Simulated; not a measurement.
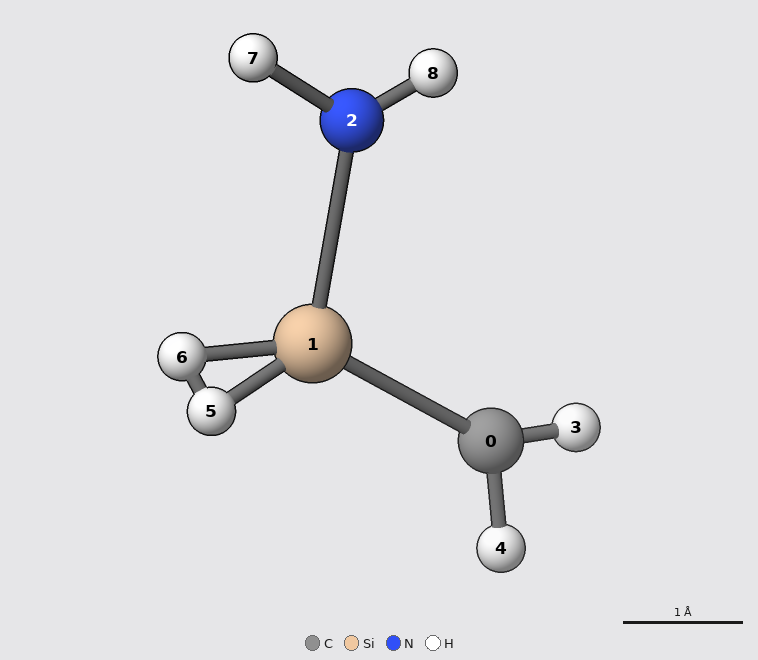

Starting geometry of the run. Atoms are numbered from 0, in the order of the input.

The calculation was set up as follows.

```yaml
crystal:
  periodic: [false, false, false]
  atoms:
    - {symbol: C, position_ang: [-1.182857, 0.742378, -1.064798]}
    - {symbol: Si, position_ang: [0.473173, 0.281627, -0.103371]}
    - {symbol: N, position_ang: [0.260478, -1.228079, 1.170445]}
    - {symbol: H, position_ang: [-1.952094, 0.528238, -1.256116]}
    - {symbol: H, position_ang: [-1.325806, 1.472192, -1.659869]}
    - {symbol: H, position_ang: [1.359410, 0.888924, -0.166257]}
    - {symbol: H, position_ang: [1.607253, 0.442233, -0.045435]}
    - {symbol: H, position_ang: [1.181474, -1.541937, 1.751193]}
    - {symbol: H, position_ang: [-0.421032, -1.585576, 1.374209]}
basis:
  gaussian: {orbitals: def2-SVPD}
total_charge: -1
hamiltonian: {xc: pbe, dispersion: d4}
relax: {f_tol: 0.03, max_steps: 250}
```

Command:

```sh
dft run in.yaml --threads 2 --pin off --events-out ev --progress --plain --max-ram 4352MiB
```

Result (its end):

```
956 factors; their error is unknown
mean field -10490.59813395 eV, -385.5223706397 hartree, gradient 2.3e-5 eV, S^2 0.000000; 1 other end points of the search recorded, 0 dependent functions left out
the calculation of the forces begins
reference -10490.59817847 eV, -385.5223722761 hartree; 17, 17 occupied and 95, 95 virtual orbitals, 956 factors
Total energy: -10490.77790284 eV, -385.5289770248 hartree
Atom 0 at    -1.067800     0.649319    -0.985284 Å, force     0.003715    -0.002198     0.008066 eV/Å
Atom 1 at     0.438370     0.221449    -0.143484 Å, force    -0.008466    -0.002248     0.000968 eV/Å
Atom 2 at     0.241108    -1.149314     1.020598 Å, force    -0.006541     0.001439     0.013328 eV/Å
Atom 3 at    -1.585174    -0.040732    -1.675932 Å, force    -0.001556    -0.003340    -0.005987 eV/Å
Atom 4 at    -1.313893     1.715458    -1.133819 Å, force    -0.001472     0.004217     0.002027 eV/Å
Atom 5 at     0.993303     1.480621     0.546901 Å, force     0.004992    -0.000811    -0.002320 eV/Å
Atom 6 at     1.715624    -0.357952    -0.819308 Å, force     0.001465     0.000866     0.000389 eV/Å
Atom 7 at     1.088970    -1.495612     1.484362 Å, force     0.002247     0.001420     0.000611 eV/Å
Atom 8 at    -0.510509    -1.023237     1.705967 Å, force     0.005616     0.000656    -0.017083 eV/Å
Dipole moment:     0.244323    -0.285748     0.484136 e Å
```

The calculation behind this (9 atoms in its input) took 29 s on 2 threads of AMD EPYC 7R13. The host was shared, so the time is rough. The program was a development build.
